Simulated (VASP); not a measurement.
## Cu(100): slab energy plus 3.2 eV a layer against layers, fitted and tested on a withheld row

System: Cu(100), 14 Cu in the cell. From the study “How thick must a slab of Cu(100) be?”.

Method: a metal face over its thickness, PBE; plane waves and PAW (VASP 6.6.1). A straight line through the slab energies from 7 to 12 layers gives a surface energy of 1.45 J/m² for Cu(100); with one or two rows fewer at either end it runs from 1.43 to 1.49. Its slope differs from the bulk run's energy by -0.9 meV a layer, and the value counted from the bulk run goes from 1.46 J/m² at 4 layers to 1.43 at 12. Over the series the work function lies between 4.45 and 4.56 eV, and the top spacing changes by -3.1 to -2.4 %. Slabs of more than 12 layers ran with LREAL = Auto and the others without, so they are kept out of the line.

Symmetric slabs, all atoms free; energies from the ends of the relaxations.

The table, with one value held back:

| layers | slab energy plus 3.2 eV a layer (eV) |
| --- | --- |
| 4 | -0.947 |
| 5 | -1.501 |
| 6 | ? |
| 7 | -2.570 |
| 8 | -3.111 |
| 9 | -3.629 |
| 10 | -4.193 |
| 11 | -4.706 |
| 12 | -5.259 |
| 14 | -6.334 |

**Question.** What slab energy plus 3.2 eV a layer should the row at layers = 6 hold? Fit a suitable law to the other rows.

**Law.** Once the two faces no longer feel each other, each further layer adds one bulk energy, so the slab's energy is a straight line in the number of layers N. Only rows from 6 layers up that share one LREAL setting are used. In symbols, E = c0 + c1 N, with slab energy plus 3.2 eV a layer in eV.

**Fit.** Least squares on 6 rows: the means are 9.5 for N and -3.91133 for the value; the sums about the means are Sxx = 17.5 and Sxy = -9.397. So c1 = Sxy/Sxx = -0.53697 and c0 = -3.91133 − c1 × 9.5 = 1.1899.

| layers | N | computed | fit | computed − fit |
| --- | --- | --- | --- | --- |
| 7 | 7 | -2.570 | -2.5689 | -0.0011 |
| 8 | 8 | -3.111 | -3.1059 | -0.0051 |
| 9 | 9 | -3.629 | -3.6428 | 0.0138 |
| 10 | 10 | -4.193 | -4.1798 | -0.0132 |
| 11 | 11 | -4.706 | -4.7168 | 0.0108 |
| 12 | 12 | -5.259 | -5.2537 | -0.0053 |

The intercept holds both faces: γ = c0 / 2A = 1.19 eV / (2 × 6.582 Å²) × 16.02 = 1.45 J/m². The slope, less the constant added for each layer, is the energy of a bulk-like layer on this mesh.

**Prediction.** At layers = 6, N = 6, so the law predicts -2.0319 eV. The computed value is -2.037 eV, 0.0051 below the prediction (0.3 % of it). The row lies beyond the fitted rows, so this is an extrapolation. The miss is smaller than the rms residual of the fit, 0.0095.

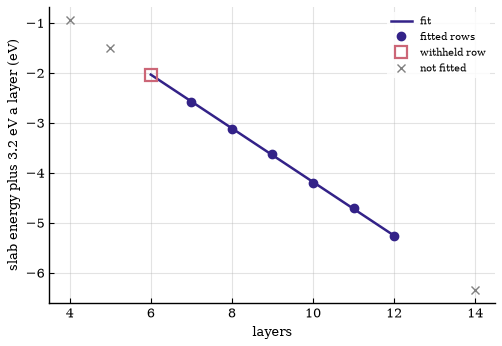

The rows, the fitted law and the withheld row.

Measured cost of this study's runs, whether or not they are used above (VASP, PBE, Cu), all on 4 MPI ranks of Intel Xeon 6975P-C (Granite Rapids), shared host:

| run | atoms | k-mesh | cutoff | runs | wall time |
| --- | --- | --- | --- | --- | --- |
| cell relaxation | 1 | 18×18×18 | 430 eV | 1 | 5.4 s |
| SCF | 1 to 14 | 13×13×1 to 22×22×22 | 330 eV | 11 | 2.2 to 47 s each |
| relaxation of atoms | 4 to 14 | 13×13×1 | 330 eV | 10 | 23 s to 7.2 min each |

[Hosts, paths, dates, database ids (printed as entryN), source tags and the programs' standing remarks are cut or masked in the printed files.]

[Runs that stopped without an error message from VASP are left out.]

[In band tables of VASP the shares of atoms and orbitals are scaled to a sum of 1 inside the atoms' spheres.]
